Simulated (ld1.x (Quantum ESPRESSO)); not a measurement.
# Pseudopotential generation for Fe

Iron (Fe, Z = 26), core [Ar], reference valence 3d7 4s1 4p0, valence charge 8. Level asked for: ultrasoft potential, LDA (PZ), scalar-relativistic, made with ld1.x (Quantum ESPRESSO) 7.5.

## Input
```
 &input
   title='Fe', zed=26., rel=1, dft='PZ', iswitch=3,
   config='[Ar] 3d7 4s1 4p0',
   nld=3, rlderiv=3.20, eminld=-2.0, emaxld=5.0, deld=0.02
 /
 &inputp
   pseudotype=3, tm=.true., lloc=-1, rcloc=1.10,
   nlcc=.true., new_core_ps=.true., rcore=0.95,
   which_augfun='PSQ', rmatch_augfun=1.10,
   file_pseudopw='Fe.UPF', file_wfcaegen='ae.wfc', file_wfcncgen='nc.wfc', file_beta='beta', file_chi='chi', file_wfcusgen='us.wfc'
 /
6
4S  1  0   1.00   0.00  1.40  1.75  0.0
4S  1  0   0.00   3.55  1.40  1.75  0.0
4P  2  1   0.00   0.00  2.25  2.95  0.0
4P  2  1   0.00   2.65  2.25  2.95  0.0
3D  3  2   7.00   0.00  1.05  1.30  0.0
3D  3  2   0.00   0.80  1.05  1.30  0.0
 &test
   configts(1)='3d7 4s1 4p0'
 /
```

Hardware: 1 CPU thread, shared host.

Run as:
```bash
ld1.x < Fe.in > Fe.out
```

## Output
```
     Program LD1 v.7.5
     --------------------------- All-electron run ----------------------------

     Fe
     scalar relativistic calculation

     atomic number is 26.00
     dft =PZ   lsd =0 sic =0 latt =0  beta=0.20 tr2=1.0E-14
     Exchange-correlation= PZ
                           (   1   1   0   0   0   0   0)
     mesh =1191 r(mesh) = 101.18024 a.u. xmin = -7.00 dx = 0.01250
     1 Ry =  13.60569312 eV, c = 137.03599908

     n l     nl                  e(Ry)          e(Ha)          e(eV)
     1 0     1S 1( 2.00)      -512.9343      -256.4671     -6978.8264
     2 0     2S 1( 2.00)       -59.7439       -29.8719      -812.8566
     2 1     2P 1( 6.00)       -50.9357       -25.4679      -693.0156
     3 0     3S 1( 2.00)        -6.5412        -3.2706       -88.9974
     3 1     3P 1( 6.00)        -4.0824        -2.0412       -55.5437
     3 2     3D 1( 7.00)        -0.2986        -0.1493        -4.0632
     4 0     4S 1( 1.00)        -0.3290        -0.1645        -4.4760
     4 1     4P 1( 0.00)        -0.0709        -0.0354        -0.9644

     final scf error:  4.4E-15 reached in  30 iterations

     Etot =   -2540.431354 Ry,   -1270.215677 Ha,  -34564.329409 eV

     Ekin =    2569.584048 Ry,    1284.792024 Ha,   34960.972012 eV
     Encl =   -6087.213521 Ry,   -3043.606760 Ha,  -82820.759135 eV
     Eh   =    1084.063107 Ry,     542.031554 Ha,   14749.429964 eV
     Exc  =    -106.864989 Ry,     -53.432495 Ha,   -1453.972251 eV

     normalization and overlap integrals

     s(1S/1S) =  1.000000  <r> =   0.0586  <r2> =    0.0046  r(max) =   0.0385
     s(2S/2S) =  1.000000  <r> =   0.2675  <r2> =    0.0845  r(max) =   0.2241
     s(2P/2P) =  1.000000  <r> =   0.2358  <r2> =    0.0683  r(max) =   0.1790
     s(3S/3S) =  1.000000  <r> =   0.8159  <r2> =    0.7703  r(max) =   0.6990
     s(3P/3P) =  1.000000  <r> =   0.8658  <r2> =    0.8879  r(max) =   0.7167
     s(3D/3D) =  1.000000  <r> =   1.2726  <r2> =    2.3222  r(max) =   0.7167
     s(4S/4S) =  1.000000  <r> =   3.1630  <r2> =   11.7223  r(max) =   2.5015
     s(4P/4P) =  1.000000  <r> =   4.9134  <r2> =   29.3364  r(max) =   3.6855

     ------------------------ End of All-electron run ------------------------

     --------------------- Generating US pseudopotential ---------------------

      Generating local potential from pseudized AE potential:
      Matching radius rcloc =   1.1000

      Local pseudo, rcloc= 1.096 Estimated cut-off energy=    20.70 Ry

      Computing core charge for nlcc:

       r > 0.96 : true rho core
      Core charge pseudized with two Bessel functions
      Integrated core pseudo-charge :  10.38
      Wfc-us  4S rcutus= 1.763  Estimated cut-off energy=    38.01 Ry
      Wfc-us  4S rcutus= 1.763  Estimated cut-off energy=    17.65 Ry
      Wfc-us  4P rcutus= 2.980  Estimated cut-off energy=     8.21 Ry
      Wfc-us  4P rcutus= 2.980  Estimated cut-off energy=    16.93 Ry
      Wfc-us  3D rcutus= 1.306  Estimated cut-off energy=    67.08 Ry
      Wfc-us  3D rcutus= 1.306  Estimated cut-off energy=    75.03 Ry

     Q pseudized with Bessel functions
     Expected ecutrho=     351.3263 due to l1=  2   l2=  2

       Warning: n=1, l=0 expected 0 nodes, found 1
       Setting wfc to zero for this iteration
       (This warning will only be printed once per wavefunction)

       Zero norm: self consistency problem; state:  2 (l=  0, j=0.0)

     ------------------- End of pseudopotential generation -------------------

     --------------------------- All-electron run ----------------------------

     Fe
     scalar relativistic calculation

     atomic number is 26.00
     dft =PZ   lsd =0 sic =0 latt =0  beta=0.20 tr2=1.0E-14
     Exchange-correlation= PZ
                           (   1   1   0   0   0   0   0)
     mesh =1191 r(mesh) = 101.18024 a.u. xmin = -7.00 dx = 0.01250
     1 Ry =  13.60569312 eV, c = 137.03599908

     n l     nl                  e(Ry)          e(Ha)          e(eV)
     1 0     1S 1( 2.00)      -512.9343      -256.4671     -6978.8264
     2 0     2S 1( 2.00)       -59.7439       -29.8719      -812.8566
     2 1     2P 1( 6.00)       -50.9357       -25.4679      -693.0156
     3 0     3S 1( 2.00)        -6.5412        -3.2706       -88.9974
     3 1     3P 1( 6.00)        -4.0824        -2.0412       -55.5437
     3 2     3D 1( 7.00)        -0.2986        -0.1493        -4.0632
     4 0     4S 1( 1.00)        -0.3290        -0.1645        -4.4760
     4 1     4P 1( 0.00)        -0.0709        -0.0354        -0.9644

     final scf error:  4.4E-15 reached in  30 iterations

     Etot =   -2540.431354 Ry,   -1270.215677 Ha,  -34564.329409 eV

     Ekin =    2569.584048 Ry,    1284.792024 Ha,   34960.972012 eV
     Encl =   -6087.213521 Ry,   -3043.606760 Ha,  -82820.759135 eV
     Eh   =    1084.063107 Ry,     542.031554 Ha,   14749.429964 eV
     Exc  =    -106.864989 Ry,     -53.432495 Ha,   -1453.972251 eV

     normalization and overlap integrals

     s(1S/1S) =  1.000000  <r> =   0.0586  <r2> =    0.0046  r(max) =   0.0385
     s(2S/2S) =  1.000000  <r> =   0.2675  <r2> =    0.0845  r(max) =   0.2241
     s(2P/2P) =  1.000000  <r> =   0.2358  <r2> =    0.0683  r(max) =   0.1790
     s(3S/3S) =  1.000000  <r> =   0.8159  <r2> =    0.7703  r(max) =   0.6990
     s(3P/3P) =  1.000000  <r> =   0.8658  <r2> =    0.8879  r(max) =   0.7167
     s(3D/3D) =  1.000000  <r> =   1.2726  <r2> =    2.3222  r(max) =   0.7167
     s(4S/4S) =  1.000000  <r> =   3.1630  <r2> =   11.7223  r(max) =   2.5015
     s(4P/4P) =  1.000000  <r> =   4.9134  <r2> =   29.3364  r(max) =   3.6855

     ------------------------ End of All-electron run ------------------------

     Computing logarithmic derivative in   3.19208

 %%%%%%%%%%%%%%%%%%%%%%%%%%%%%%%%%%%%%%%%%%%%%%%%%%%%%%%%%%%%%%%%%%%%%%%%%%%%%%
     Error in routine chargeps (1):
     negative rho
 %%%%%%%%%%%%%%%%%%%%%%%%%%%%%%%%%%%%%%%%%%%%%%%%%%%%%%%%%%%%%%%%%%%%%%%%%%%%%%

     stopping ...
```

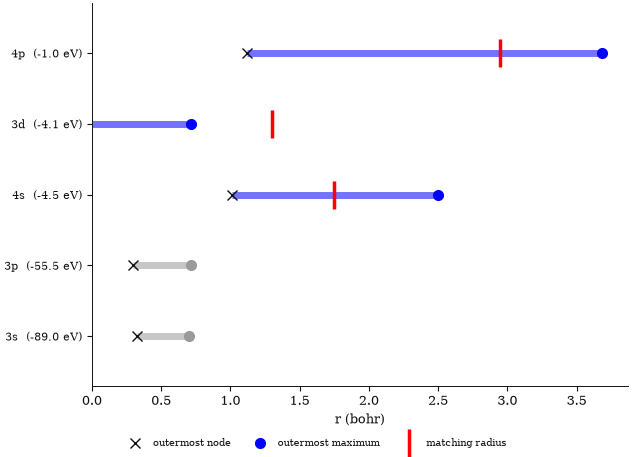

Outer shells of the all-electron reference atom: each bar runs from the outermost node (or the nucleus) to the outermost maximum of u(r); the tick is the radius chosen for the pseudo-wave. Shells without a tick have no pseudo-wave of their own. Levels, nodes and maxima are from ld1.x, scalar-relativistic.

- Radii against the shells: 4s: 1.75 bohr, between node and maximum; 3d: 1.30 bohr, outside the maximum; 4p: 2.95 bohr, between node and maximum.

## Outcome

- outcome: ended with an error

## Diagnosis

The generator stopped with the message “chargeps: negative rho”. In words: the spherical valence density built from the smooth waves and the augmentation charge turned negative at some radius.

The calculation behind this lasted 0.36 s of wall time on one thread (processor not recorded).
